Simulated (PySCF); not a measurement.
# CH8OSi2: NMR shifts, electronic excitations and K edges in gas and solvents

Aim: compute the NMR shifts, electronic excitations and K edges of CH8OSi2 (`CO[SiH2][SiH3]`), and see what a dielectric continuum does where one was used.

Programs: PySCF 2.14.0, with density-fitted response routines of our own. Each step states its level of theory. These are calculated values for one molecule, in the gas phase or a continuum, unless marked as measured. Atoms are numbered from 0 throughout.

## (1) Starting geometry

12 atoms, charge 0, multiplicity 1; geometry from: GFN2-xTB.

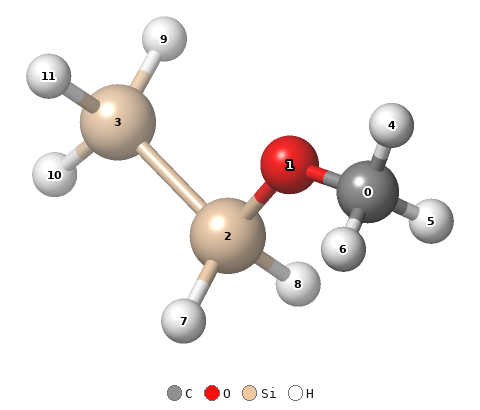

The starting geometry (carbon grey, oxygen red, silicon light orange, hydrogen white), atoms numbered.

## (2) Relaxing the molecule at PBE0-D3(BJ)/def2-SVP

What the job is given:

```
{"job": {"xc": "PBE0", "basis": "def2-SVP", "d3": "d3bj", "grid": 1, "kind": "geom"}, "charge": 0, "multiplicity": 1}
C     -2.144745     0.593156     0.133848
O     -0.780518     0.495148     0.395578
Si     0.222604    -0.736239     0.043560
Si     2.203434     0.068756     0.868103
H     -2.496662     1.555070     0.508937
H     -2.694327    -0.209096     0.632368
H     -2.338942     0.533026    -0.939880
H      0.174458    -1.015630    -1.403773
H     -0.288420    -1.979722     0.649942
H      2.215784     0.329162     2.311309
H      3.245102    -0.936657     0.630513
H      2.683430     1.302339     0.236575
```

The log of the run:

```text
step   0  E = -696.48515361  max force = 0.022863
step   1  E = -696.49152549  max force = 0.004325
step   2  E = -696.49164740  max force = 0.001098
step   3  E = -696.49169219  max force = 0.000865
step   4  E = -696.49170458  max force = 0.000806
step   5  E = -696.49171085  max force = 0.000224
optimisation converged
```

Wall time 20 s (1 thread, shared host).

Step by step:

| step | energy from step 0 (eV) | largest force component (eV/Å) |
| --- | --- | --- |
| 0 | 0.0000 | 1.1757 |
| 1 | -0.1734 | 0.2224 |
| 2 | -0.1767 | 0.0565 |
| 3 | -0.1779 | 0.0445 |
| 4 | -0.1783 | 0.0414 |
| 5 | -0.1784 | 0.0115 |

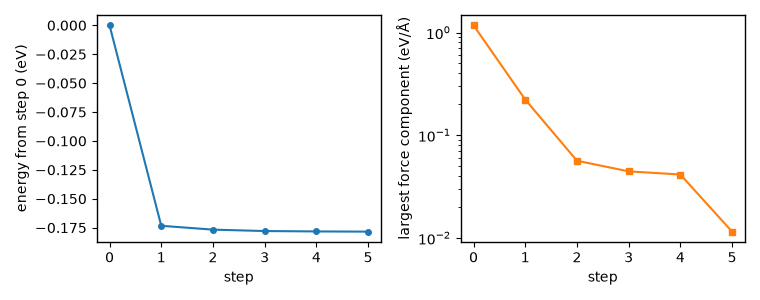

Energy and largest force along the relaxation.

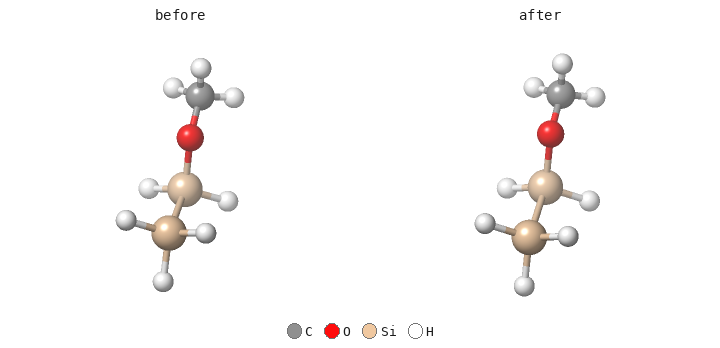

Before and after, at one scale.

Close pairs (by a distance rule), those that changed most:

| bond | before (Å) | after (Å) | change (Å) |
| --- | --- | --- | --- |
| Si2–Si3 | 2.292 | 2.339 | +0.047 |
| O1–Si2 | 1.627 | 1.669 | +0.042 |
| Si3–H10 | 1.467 | 1.497 | +0.030 |
| Si3–H9 | 1.467 | 1.495 | +0.028 |
| Si3–H11 | 1.467 | 1.495 | +0.028 |
| Si2–H7 | 1.475 | 1.501 | +0.026 |
| Si2–H8 | 1.475 | 1.501 | +0.026 |
| C0–H5 | 1.093 | 1.106 | +0.013 |

The end geometry stands in the next job.

| at the end point | value |
| --- | --- |
| point group (found at 0.08 Å tolerance) | Cs |
| rotational constants (GHz, main isotopes) | 12.617, 1.859, 1.702 |
| dipole moment (D) | 1.14 |

## (3) Nuclear shieldings: PBE0/pcSseg-1 in cyclohexane

What the job is given:

```
{"job": {"kind": "nmr", "xc": "PBE0", "basis": "pcSseg-1", "solvent": "cyclohexane", "pop": true}, "charge": 0, "multiplicity": 1}
C     -2.203704     0.595150     0.128839
O     -0.839999     0.609451     0.449701
Si     0.200769    -0.644157     0.087252
Si     2.311318     0.010088     0.854164
H     -2.658869     1.535347     0.475360
H     -2.736043    -0.242124     0.617742
H     -2.372033     0.516276    -0.961539
H      0.218658    -0.904232    -1.391199
H     -0.249357    -1.914059     0.749174
H      2.279970     0.245809     2.329843
H      3.301814    -1.072580     0.559140
H      2.749188     1.264197     0.168967
```

Level: GIAO PBE0/pcSseg-1 NMR shielding, non-relativistic, IEF-PCM cyclohexane.

The log of the run:

```text
coarse grid: 10384 points
cycle   1  E = -696.6217633748  dE =  1.980e-02  |g| = 6.191e-01  |ddm| = 2.886e+00
cycle   2  E = -696.4930264778  dE =  1.287e-01  |g| = 1.031e+00  |ddm| = 1.463e+00
cycle   3  E = -696.6907235302  dE = -1.977e-01  |g| = 4.982e-02  |ddm| = 1.052e+00
cycle   4  E = -696.6911706707  dE = -4.471e-04  |g| = 1.001e-02  |ddm| = 4.275e-02
cycle   5  E = -696.6911869948  dE = -1.632e-05  |g| = 3.929e-03  |ddm| = 1.235e-02
cycle   6  E = -696.6911907751  dE = -3.780e-06  |g| = 5.539e-04  |ddm| = 3.711e-03
final grid: 89248 points
cycle   7  E = -696.7236340227  dE = -7.783e-06  |g| = 8.725e-03  |ddm| = 1.294e-02
cycle   8  E = -696.7236204683  dE =  1.355e-05  |g| = 1.243e-02  |ddm| = 1.181e-02
cycle   9  E = -696.7236473658  dE = -2.690e-05  |g| = 1.128e-03  |ddm| = 7.899e-03
cycle  10  E = -696.7236476373  dE = -2.715e-07  |g| = 1.147e-04  |ddm| = 1.014e-03
cycle  11  E = -696.7236476399  dE = -2.591e-09  |g| = 2.379e-05  |ddm| = 1.038e-04
cycle  12  E = -696.7236476400  dE = -1.281e-10  |g| = 5.323e-06  |ddm| = 3.636e-05
converged SCF energy = -696.7236476400

GIAO shielding tensors (ppm)
atom      isotropic    diamagn.    paramagn.     s11        s22        s33       span
  0 C      127.739     241.382    -113.643     99.167     99.845    184.205     85.038
  1 O      345.126     398.581     -53.456    301.120    351.938    382.319     81.200
  2 Si     366.504     880.146    -513.642    286.052    338.800    474.661    188.608
  3 Si     459.747     880.208    -420.461    456.319    458.271    464.652      8.333
  4 H       27.423      27.347       0.076     23.211     25.055     34.003     10.791
  5 H       27.757      27.860      -0.103     24.015     25.336     33.921      9.906
  6 H       27.757      28.354      -0.597     24.012     25.345     33.914      9.902
  7 H       26.170      29.865      -3.695     23.204     24.894     30.412      7.208
  8 H       26.167      29.521      -3.354     23.185     24.880     30.436      7.252
  9 H       27.720      28.857      -1.137     24.701     25.710     32.749      8.049
 10 H       27.989      28.513      -0.524     25.218     25.512     33.238      8.020
 11 H       27.722      29.121      -1.399     24.702     25.714     32.750      8.048
```

It took 8.8 s on 1 thread, shared host.

Shifts follow as δ = σ(reference) − σ, with reference shieldings (ppm) from runs at the same level and on the same kind of geometry: ¹H TMS 31.26, ¹³C TMS 184.8, ²⁹Si TMS 351.9, ¹⁷O H2O 338.3. The references are single molecules in the same continuum, so shifts against H2O, NH3, PH3, H3PO4 or CFCl3 are not on the usual liquid scales and can be off by tens of ppm. Atoms listed in one row are averaged.

| atoms | environment | σ (ppm) | δ (ppm) |
| --- | --- | --- | --- |
| C0 | methyl carbon bonded to O | 127.7 | 57.1 |
| H7, H8 | hydrogen on a silicon bonded to O, Si | 26.17 | 5.09 |
| H4, H5, H6 | hydrogen on a methyl carbon bonded to O | 27.65 | 3.61 |
| H9, H10, H11 | hydrogen on a silicon bonded to Si | 27.81 | 3.45 |
| O1 | oxygen bonded to C, Si | 345.1 | -6.8 |
| Si2 | silicon bonded to O, Si, 2 H | 366.5 | -14.6 |
| Si3 | silicon bonded to Si, 3 H | 459.7 | -107.8 |

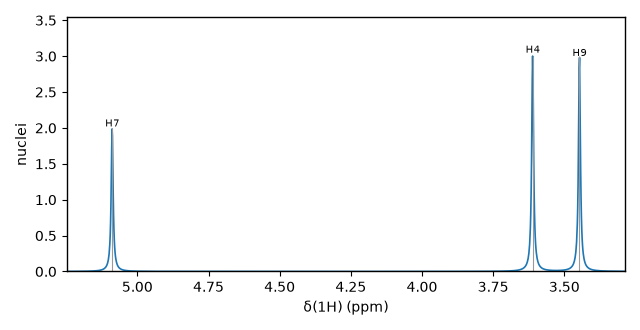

¹H lines at the computed shifts, without couplings. Lines are broadened to a width of 0.01 ppm (Lorentzian).

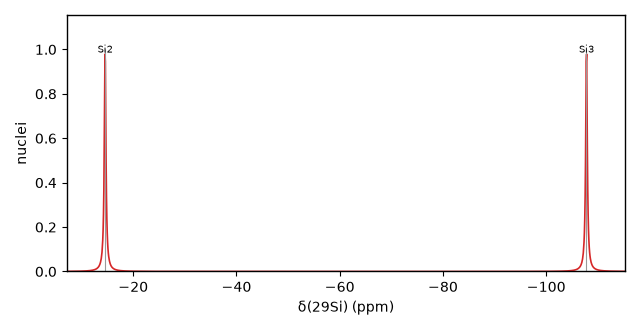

²⁹Si lines at the computed shifts, without couplings. Lines are broadened to a width of 0.37 ppm (Lorentzian).

The run also stored atomic charges by several schemes (e):

| atoms | Mulliken | IAO | Hirshfeld | ESP fit |
| --- | --- | --- | --- | --- |
| C0 | -0.03 | -0.20 | -0.03 | -0.16 |
| O1 | -0.65 | -0.63 | -0.24 | -0.37 |
| Si2 | 0.58 | 0.71 | 0.31 | 0.47 |
| Si3 | 0.15 | 0.27 | 0.22 | 0.10 |

IAO charges:

| atom | value (e) |
| --- | --- |
| C0 | -0.20 |
| O1 | -0.63 |
| Si2 | 0.71 |
| Si3 | 0.27 |
| H4 | 0.15 |
| H5 | 0.13 |
| H6 | 0.13 |
| H7 | -0.14 |
| H8 | -0.14 |
| H9 | -0.09 |
| H10 | -0.10 |
| H11 | -0.09 |

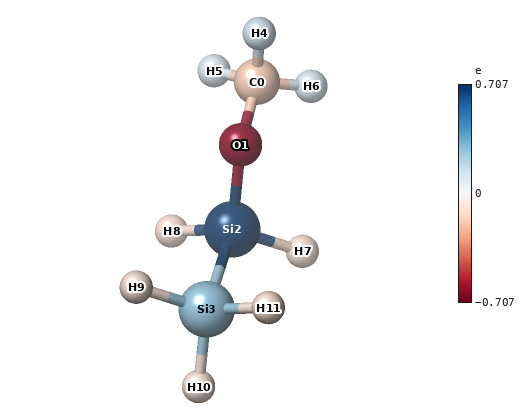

IAO charges, as colours on the atoms.

Mayer bond orders: C0–O1 0.90, O1–Si2 0.94, Si2–Si3 0.92.

## (4) Nuclear shieldings: PBE0/pcSseg-1 in dichloromethane

The job, as its differences from that of step 3:

```diff
@@ -1,2 +1,2 @@
-{"job": {"kind": "nmr", "xc": "PBE0", "basis": "pcSseg-1", "solvent": "cyclohexane", "pop": true}, "charge": 0, "multiplicity": 1}
+{"job": {"kind": "nmr", "xc": "PBE0", "basis": "pcSseg-1", "solvent": "dichloromethane", "pop": false}, "charge": 0, "multiplicity": 1}
 C     -2.203704     0.595150     0.128839
```

Level: GIAO PBE0/pcSseg-1 NMR shielding, non-relativistic, IEF-PCM dichloromethane.

The log of the run:

```text
coarse grid: 10384 points
cycle   1  E = -696.6250471996  dE =  1.670e-02  |g| = 6.136e-01  |ddm| = 2.886e+00
cycle   2  E = -696.5092016262  dE =  1.158e-01  |g| = 9.981e-01  |ddm| = 1.384e+00
cycle   3  E = -696.6921897119  dE = -1.830e-01  |g| = 4.810e-02  |ddm| = 9.780e-01
cycle   4  E = -696.6925970239  dE = -4.073e-04  |g| = 9.689e-03  |ddm| = 3.905e-02
cycle   5  E = -696.6926123095  dE = -1.529e-05  |g| = 4.068e-03  |ddm| = 1.195e-02
cycle   6  E = -696.6926162731  dE = -3.964e-06  |g| = 5.042e-04  |ddm| = 3.529e-03
final grid: 89248 points
cycle   7  E = -696.7250573930  dE = -7.906e-06  |g| = 8.677e-03  |ddm| = 1.291e-02
cycle   8  E = -696.7250443065  dE =  1.309e-05  |g| = 1.230e-02  |ddm| = 1.168e-02
cycle   9  E = -696.7250705696  dE = -2.626e-05  |g| = 1.076e-03  |ddm| = 7.721e-03
cycle  10  E = -696.7250708126  dE = -2.430e-07  |g| = 1.131e-04  |ddm| = 9.331e-04
cycle  11  E = -696.7250708151  dE = -2.546e-09  |g| = 2.287e-05  |ddm| = 1.025e-04
cycle  12  E = -696.7250708152  dE = -1.108e-10  |g| = 4.981e-06  |ddm| = 3.544e-05
converged SCF energy = -696.7250708152

GIAO shielding tensors (ppm)
atom      isotropic    diamagn.    paramagn.     s11        s22        s33       span
  0 C      127.743     241.500    -113.757     98.847     99.637    184.745     85.898
  1 O      346.165     398.948     -52.782    303.593    352.456    382.447     78.853
  2 Si     365.759     880.129    -514.370    285.932    337.881    473.464    187.532
  3 Si     459.743     880.235    -420.492    456.060    458.522    464.649      8.589
  4 H       27.400      27.301       0.100     23.176     25.013     34.013     10.837
  5 H       27.672      27.760      -0.088     23.925     25.234     33.857      9.931
  6 H       27.674      28.248      -0.574     23.924     25.245     33.852      9.928
  7 H       26.163      29.862      -3.699     23.199     24.883     30.409      7.211
  8 H       26.161      29.521      -3.361     23.179     24.869     30.433      7.254
  9 H       27.749      28.902      -1.153     24.745     25.738     32.763      8.018
 10 H       27.964      28.514      -0.550     25.187     25.483     33.223      8.036
 11 H       27.750      29.169      -1.419     24.745     25.741     32.763      8.018
```

Wall time 7 s (1 thread, shared host).

This run: δ C0 57.6, O1 -4.1, Si2 -13.9, Si3 -107.9, H7 5.08, H4 3.66 ppm (means over like atoms).

## (5) Excited states and response: CAM-B3LYP/def2-SVPD

The job, as its differences from that of step 4:

```diff
@@ -1,2 +1,2 @@
-{"job": {"kind": "nmr", "xc": "PBE0", "basis": "pcSseg-1", "solvent": "dichloromethane", "pop": false}, "charge": 0, "multiplicity": 1}
+{"job": {"kind": "uv", "xc": "CAM-B3LYP", "basis": "def2-SVPD", "dynamic": true, "nstates": 6, "ntriplets": 0}, "charge": 0, "multiplicity": 1}
 C     -2.203704     0.595150     0.128839
```

With the program's defaults for keys left out, this is: TDDFT CAM-B3LYP/def2-SVPD, vertical, gas phase, core orbitals frozen in the response.

The log of the run:

```text
coarse grid: 10384 points
cycle   1  E = -696.6583756887  dE = -9.700e-04  |g| = 6.225e-01  |ddm| = 3.738e+00
cycle   2  E = -696.5889648819  dE =  6.941e-02  |g| = 8.898e-01  |ddm| = 1.229e+00
cycle   3  E = -696.7356757569  dE = -1.467e-01  |g| = 4.005e-02  |ddm| = 6.710e-01
cycle   4  E = -696.7360885317  dE = -4.128e-04  |g| = 1.159e-02  |ddm| = 8.343e-02
cycle   5  E = -696.7361284094  dE = -3.988e-05  |g| = 2.683e-03  |ddm| = 2.784e-02
cycle   6  E = -696.7361304856  dE = -2.076e-06  |g| = 6.924e-04  |ddm| = 4.930e-03
final grid: 89248 points
cycle   7  E = -696.8352861557  dE = -1.043e-05  |g| = 1.516e-03  |ddm| = 2.797e-02
cycle   8  E = -696.8352862518  dE = -9.613e-08  |g| = 1.511e-03  |ddm| = 4.465e-03
cycle   9  E = -696.8352866864  dE = -4.346e-07  |g| = 2.370e-04  |ddm| = 1.319e-03
cycle  10  E = -696.8352866962  dE = -9.802e-09  |g| = 1.037e-04  |ddm| = 3.494e-04
cycle  11  E = -696.8352866987  dE = -2.425e-09  |g| = 1.301e-05  |ddm| = 1.288e-04
cycle  12  E = -696.8352866987  dE = -5.571e-11  |g| = 2.829e-06  |ddm| = 2.631e-05
converged SCF energy = -696.8352866987

Static polarisability (au): isotropic 75.941, principal 66.929 69.705 91.188

Singlet excitations
state   eV       nm        f      main configurations
  1   6.7965    182.4   0.02183   H->L 0.87
  2   6.8928    179.9   0.00207   H-1->L 0.91
  3   7.5722    163.7   0.02330   H->L+3 0.88
  4   7.7485    160.0   0.00360   H->L+1 0.90
  5   7.9744    155.5   0.04770   H-1->L+1 0.47, H-1->L+2 0.39
  6   8.0120    154.7   0.35874   H->L+2 0.62, H-2->L 0.17
```

It took 16 s on 1 thread, shared host.

Frontier orbitals and where they lie:

| orbital | eV | atoms |
| --- | --- | --- |
| HOMO−3 | -10.98 | Si3 30 %, H11 17 %, H9 17 % |
| HOMO−2 | -10.61 | O1 46 %, C0 19 %, H4 11 % |
| HOMO−1 | -9.60 | O1 51 %, Si2 13 %, C0 11 % |
| HOMO | -9.46 | Si3 30 %, Si2 29 %, O1 13 % |
| LUMO | 0.81 | Si2 30 %, Si3 19 %, C0 9 % |
| LUMO+1 | 1.24 | Si3 33 %, Si2 27 %, H10 6 % |
| LUMO+2 | 1.32 | Si3 33 %, Si2 14 %, H10 13 % |

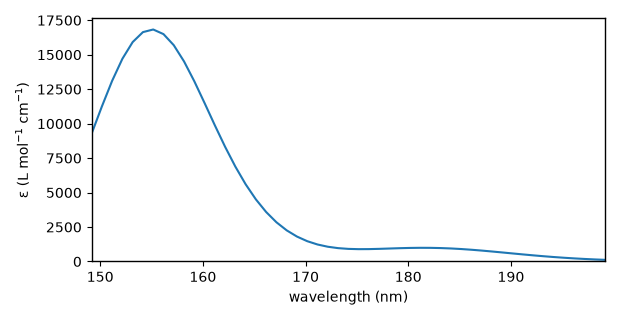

Absorption spectrum: each of the 6 states is a Gaussian band of 0.4 eV half-width at 1/e. Beyond the last state computed it falls off for lack of states.

Ground-state properties from the same run:

| property | computed |
| --- | --- |
| dipole moment (D) | 1.06 |
| polarisability (Å³) | 11.25 |
| HOMO–LUMO gap (eV) | 10.27 |
| −ε(HOMO) (eV) | 9.46 |
| C6 with itself (au) | 2018 |

## (6) Excited states and response: CAM-B3LYP/def2-SVPD in cyclohexane

The job, as its differences from that of step 5:

```diff
@@ -1,2 +1,2 @@
-{"job": {"kind": "uv", "xc": "CAM-B3LYP", "basis": "def2-SVPD", "dynamic": true, "nstates": 6, "ntriplets": 0}, "charge": 0, "multiplicity": 1}
+{"job": {"kind": "uv", "xc": "CAM-B3LYP", "basis": "def2-SVPD", "solvent": "cyclohexane", "nstates": 6, "ntriplets": 0}, "charge": 0, "multiplicity": 1}
 C     -2.203704     0.595150     0.128839
```

Method: TDDFT CAM-B3LYP/def2-SVPD, vertical, IEF-PCM cyclohexane (non-equilibrium linear response), core orbitals frozen in the response.

The log of the run:

```text
coarse grid: 10384 points
cycle   1  E = -696.6609426472  dE = -3.323e-03  |g| = 6.174e-01  |ddm| = 3.739e+00
cycle   2  E = -696.5974566063  dE =  6.349e-02  |g| = 8.699e-01  |ddm| = 1.220e+00
cycle   3  E = -696.7367442054  dE = -1.393e-01  |g| = 3.913e-02  |ddm| = 6.542e-01
cycle   4  E = -696.7371433980  dE = -3.992e-04  |g| = 1.094e-02  |ddm| = 8.266e-02
cycle   5  E = -696.7371792137  dE = -3.582e-05  |g| = 2.523e-03  |ddm| = 2.813e-02
cycle   6  E = -696.7371810433  dE = -1.830e-06  |g| = 6.842e-04  |ddm| = 4.705e-03
final grid: 89248 points
cycle   7  E = -696.8363324536  dE = -1.044e-05  |g| = 1.532e-03  |ddm| = 2.794e-02
cycle   8  E = -696.8363325416  dE = -8.796e-08  |g| = 1.541e-03  |ddm| = 4.495e-03
cycle   9  E = -696.8363329912  dE = -4.496e-07  |g| = 2.365e-04  |ddm| = 1.330e-03
cycle  10  E = -696.8363330010  dE = -9.761e-09  |g| = 1.016e-04  |ddm| = 3.470e-04
cycle  11  E = -696.8363330033  dE = -2.344e-09  |g| = 1.218e-05  |ddm| = 1.315e-04
cycle  12  E = -696.8363330034  dE = -5.809e-11  |g| = 2.749e-06  |ddm| = 2.598e-05
converged SCF energy = -696.8363330034

Static polarisability (au): isotropic 84.668, principal 75.453 78.151 100.400

Singlet excitations
state   eV       nm        f      main configurations
  1   6.7842    182.8   0.03500   H->L 0.89
  2   6.8856    180.1   0.00295   H-1->L 0.91
  3   7.5543    164.1   0.04198   H->L+3 0.89
  4   7.7458    160.1   0.00461   H->L+1 0.88
  5   7.9316    156.3   0.64626   H->L+2 0.76
  6   7.9769    155.4   0.06647   H-1->L+2 0.47, H-1->L+1 0.41
```

It took 14 s on 1 thread, shared host.

This run: HOMO -9.42 eV, LUMO 0.86 eV; lowest singlet 6.78 eV.

## (7) TDDFT and polarisability: CAM-B3LYP/def2-SVPD in dichloromethane

The job, as its differences from that of step 6:

```diff
@@ -1,2 +1,2 @@
-{"job": {"kind": "uv", "xc": "CAM-B3LYP", "basis": "def2-SVPD", "solvent": "cyclohexane", "nstates": 6, "ntriplets": 0}, "charge": 0, "multiplicity": 1}
+{"job": {"kind": "uv", "xc": "CAM-B3LYP", "basis": "def2-SVPD", "solvent": "dichloromethane", "nstates": 6, "ntriplets": 0}, "charge": 0, "multiplicity": 1}
 C     -2.203704     0.595150     0.128839
```

Level: TDDFT CAM-B3LYP/def2-SVPD, vertical, IEF-PCM dichloromethane (non-equilibrium linear response), core orbitals frozen in the response.

The log of the run:

```text
coarse grid: 10384 points
cycle   1  E = -696.6639548707  dE = -6.155e-03  |g| = 6.118e-01  |ddm| = 3.740e+00
cycle   2  E = -696.6062096532  dE =  5.775e-02  |g| = 8.494e-01  |ddm| = 1.210e+00
cycle   3  E = -696.7380722407  dE = -1.319e-01  |g| = 3.817e-02  |ddm| = 6.383e-01
cycle   4  E = -696.7384603100  dE = -3.881e-04  |g| = 1.033e-02  |ddm| = 8.231e-02
cycle   5  E = -696.7384927321  dE = -3.242e-05  |g| = 2.384e-03  |ddm| = 2.882e-02
cycle   6  E = -696.7384943773  dE = -1.645e-06  |g| = 6.786e-04  |ddm| = 4.601e-03
final grid: 89248 points
cycle   7  E = -696.8376405692  dE = -1.045e-05  |g| = 1.556e-03  |ddm| = 2.790e-02
cycle   8  E = -696.8376406467  dE = -7.747e-08  |g| = 1.583e-03  |ddm| = 4.529e-03
cycle   9  E = -696.8376411178  dE = -4.711e-07  |g| = 2.359e-04  |ddm| = 1.346e-03
cycle  10  E = -696.8376411275  dE = -9.755e-09  |g| = 9.948e-05  |ddm| = 3.460e-04
cycle  11  E = -696.8376411298  dE = -2.285e-09  |g| = 1.134e-05  |ddm| = 1.355e-04
cycle  12  E = -696.8376411299  dE = -5.537e-11  |g| = 2.722e-06  |ddm| = 2.567e-05
converged SCF energy = -696.8376411299

Static polarisability (au): isotropic 96.877, principal 88.804 90.439 111.388

Singlet excitations
state   eV       nm        f      main configurations
  1   6.7934    182.5   0.03359   H->L 0.90
  2   6.8979    179.7   0.00273   H-1->L 0.92
  3   7.5671    163.8   0.04224   H->L+3 0.89
  4   7.7557    159.9   0.00347   H->L+1 0.82, H->L+2 0.10
  5   7.9450    156.1   0.64165   H->L+2 0.70, H->L+1 0.09
  6   8.0146    154.7   0.06167   H-1->L+2 0.53, H-1->L+1 0.33
```

Run time: 14 s. Hardware: 1 thread, shared host.

This run: HOMO -9.41 eV, LUMO 0.89 eV; lowest singlet 6.79 eV.

(Part 1 of 2 ends here.)
